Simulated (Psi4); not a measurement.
## SiCl3O: single-point calculation

SiCl3O, multiplicity 4, set up with B2PLYP/cc-pVTZ, UKS (Psi4 1.11).

The geometry is that of the parent species in another charge or spin state. The geometry comes from this level: PBE0-D4/def2-TZVP.

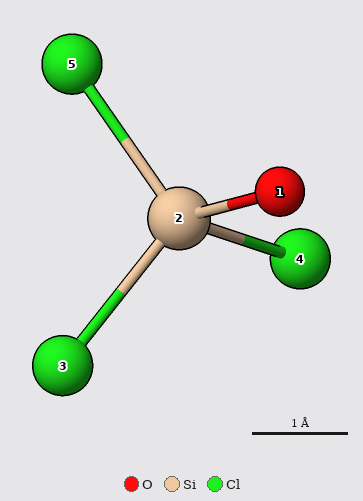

The input geometry (ball-and-stick view, seen at a tilt; atoms are numbered from 1 in the order of the input). Bond lengths as drawn: Cl–Si 2.02 Å and O–Si 1.65 Å.

## Input file (job.py)
```python
import psi4

psi4.set_memory('1600 MB')
psi4.set_num_threads(1)
psi4.set_output_file('run.log', False)

mol = psi4.geometry("""
0 4
O      1.54012679    -2.02351873     1.96399236
Si     0.07294343    -0.03552685     0.07747877
Cl    -2.90356419     1.61684967     1.79618468
Cl    -1.02574334    -2.39144841    -2.71874898
Cl     2.41053464     2.69456048    -1.19733047
units bohr
symmetry c1
""")

psi4.set_options({
    'basis': 'cc-pVTZ',
    'reference': 'uks',
    'puream': True,
    'scf_type': 'df',
    'dft_radial_points': 99,
    'dft_spherical_points': 590,
    'num_frozen_docc': 21,
    'maxiter': 100,
})

E, wfn = psi4.energy('B2PLYP', molecule=mol, return_wfn=True)
print('E =', round(E, 9))
for k, v in sorted(psi4.core.scalar_variables().items()):
    print(f'{k:45s} {v:18.10f}')
```

Hardware: 1 thread of AMD EPYC (Zen 5), 16 GiB of memory available, shared host.

Run as:
```bash
python job.py
```

## Log
```
h
    h
    h

    -----------------------------------------------------------------------

    Memory:     1.5 GiB
    Threads:    1
                ecpint, einsums, f̶o̶r̶t̶e̶, gauxc, gcp, g̶d̶m̶a̶, geometric, g̶p̶u̶_̶d̶f̶c̶c̶,
                i̶n̶t̶e̶g̶r̶a̶t̶o̶r̶x̶x̶, i̶p̶i̶, libefp, m̶d̶i̶, m̶p̶2̶d̶, m̶r̶c̶c̶, ooo,
                o̶p̶e̶n̶f̶e̶r̶m̶i̶o̶n̶p̶s̶i̶4̶, pcmsolver, p̶s̶i̶4̶f̶o̶c̶k̶c̶i̶, p̶s̶i̶x̶a̶s̶,
                p̶y̶e̶i̶n̶s̶u̶m̶s̶, r̶e̶s̶p̶, s̶i̶m̶i̶n̶t̶, s̶n̶s̶m̶p̶2̶,
                v̶2̶r̶d̶m̶_̶c̶a̶s̶s̶c̶f̶

   => Loading Basis Set <=

    Name: CC-PVTZ
    Role: ORBITAL
    Keyword: BASIS

         ---------------------------------------------------------
                                   SCF
                              UKS Reference
                        1 Threads,   1525 MiB Core
         ---------------------------------------------------------

  ==> Geometry <==

    Molecular point group: c1
    Full point group: C1

    Geometry (in Bohr), charge = 0, multiplicity = 4:

       Center              X                  Y                   Z               Mass
    ------------   -----------------  -----------------  -----------------  -----------------
         O            1.717686570990    -2.250408043915     2.236354100611    15.994914619570
         SI           0.250503210990    -0.262416163915     0.349840510611    27.976926534650
         CL          -2.726004409010     1.389960356085     2.068546420611    34.968852682000
         CL          -0.848183559010    -2.618337723915    -2.446387239389    34.968852682000
         CL           2.588094420990     2.467671166085    -0.924968729389    34.968852682000

  Running in c1 symmetry.

  Rotational constants: A =      0.06468  B =      0.06188  C =      0.04351 [cm^-1]
  Rotational constants: A =   1938.95968  B =   1855.08531  C =   1304.41234 [MHz]
  Nuclear repulsion =  433.997072803085757

  Charge       = 0
  Multiplicity = 4
  Electrons    = 73
  Nalpha       = 38
  Nbeta        = 35

  ==> Algorithm <==

  SCF Algorithm Type is DF.
  DIIS enabled.
  MOM disabled.
  Fractional occupation disabled.
  Guess Type is SAD.
  Energy threshold   = 1.00e-06
  Density threshold  = 1.00e-06
  Integral threshold = 1.00e-12

  ==> Primary Basis <==

  Basis Set: CC-PVTZ
    Blend: CC-PVTZ
    Number of shells: 58
    Number of basis functions: 166
    Number of Cartesian functions: 191
    Spherical Harmonics?: true
    Max angular momentum: 3

  ==> DFT Potential <==

   => LibXC <=

    Version 7.1.2

   => Composite Functional: B2PLYP <=

    B2PLYP Double Hybrid Exchange-Correlation Functional

    Deriv               =              1
    GGA                 =           TRUE
    Meta                =          FALSE

    Exchange Hybrid     =           TRUE
    MP2 Hybrid          =           TRUE

   => Exchange Functionals <=

    0.4700     XC_GGA_X_B88

   => Exact (HF) Exchange <=

    0.5300               HF

   => Correlation Functionals <=

    0.7300     XC_GGA_C_LYP

   => MP2 Correlation <=

    0.2700       MP2

   => LibXC Density Thresholds  <==

    XC_GGA_C_LYP:  1.00E-14
    XC_GGA_X_B88:  1.00E-15

   => Molecular Quadrature <=

    Radial Scheme          =       TREUTLER
    Pruning Scheme         =           NONE
    Nuclear Scheme         =       TREUTLER

    Blocking Scheme        =         OCTREE
    BS radius alpha        =              1
    Pruning alpha          =              1
    Radial Points          =             99
    Spherical Points       =            590
    Total Points           =         272852
    Total Blocks           =           2078
    Max Points             =            256
    Max Functions          =            166
    Weights Tolerance      =       1.00E-15

   => Loading Basis Set <=

    Name: (CC-PVTZ AUX)
    Role: JKFIT
    Keyword: DF_BASIS_SCF

  ==> Integral Setup <==

  DFHelper Memory: AOs need 0.124 GiB; user supplied 0.124 GiB.
  SCF_SUBTYPE=INCORE selected. In-core MEM_DF algorithm will be used.
  Using in-core AOs.
```

## Standard output
```
RuntimeError:
Fatal Error: DFHelper: not enough memory for (p shell) AO blocking! required memory: 0.12381 [GiB].
```

## Outcome

```csv
quantity,value
outcome,refused by the program
```

The program refused the input: “Fatal Error: DFHelper: not enough memory for (p shell) AO blocking! required memory: 0.12381 [GiB].”

Timing: the Psi4 run behind this (5 atoms in its input) lasted 2.4 s of wall time on one thread of AMD EPYC 9R45 (Zen 5). The machine was shared, so the time is rough.
